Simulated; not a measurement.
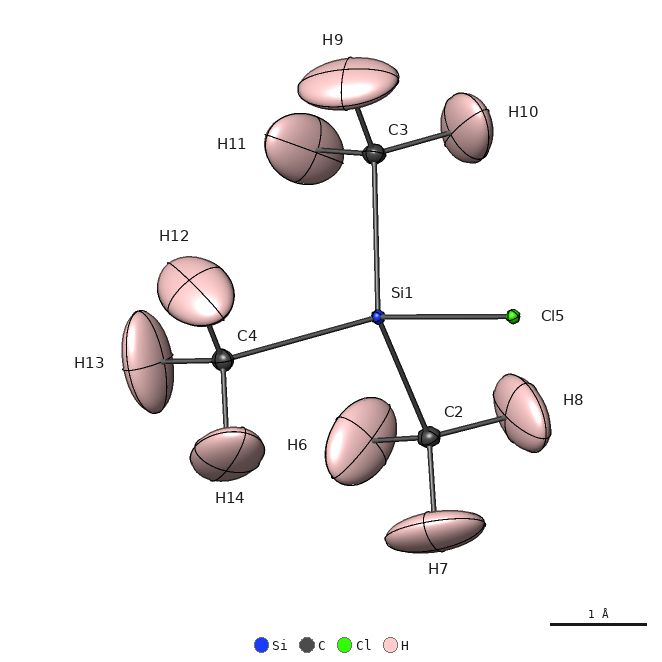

Displacement ellipsoids at the 50 % level, enlarged 1.5 times, from the internal vibrations of the free molecule (harmonic, no overall translation or rotation; no half-axis is drawn under 0.075 Å). Vibrations computed with RKS PBE0-D4/def2-TZVP. Temperature: 100 K.

Question. Which atom moves most?

Answer. H6, H11, H13, with U_eq = 0.0294 Å².

Question. Does H12 move more along its bond or across it?

Answer. Across it: the root-mean-square amplitude is 0.086 Å along the bond and up to 0.236 Å across, since bending and torsion are softer than stretching.

Give the displacement parameters, one line for each set of equivalent atoms.

```tsv
atom	U_eq (Å²)	rms amplitudes (Å)
Si1	0.0010	0.031, 0.032, 0.032
C2, C3, C4	0.0027	0.045, 0.050, 0.059
Cl5	0.00081	0.028, 0.028, 0.030
H6, H11, H13	0.0293	0.089, 0.156, 0.236
H7, H8, H9, H10…	0.0290	0.085, 0.156, 0.235
```

Timing: the PBE0-D4/def2-TZVP vibrational analysis behind this (14 atoms in its input) took 3.4 min (wall time) on 8 threads of Intel Xeon at 2.7 GHz. The host was shared with other jobs. The program was a development build.
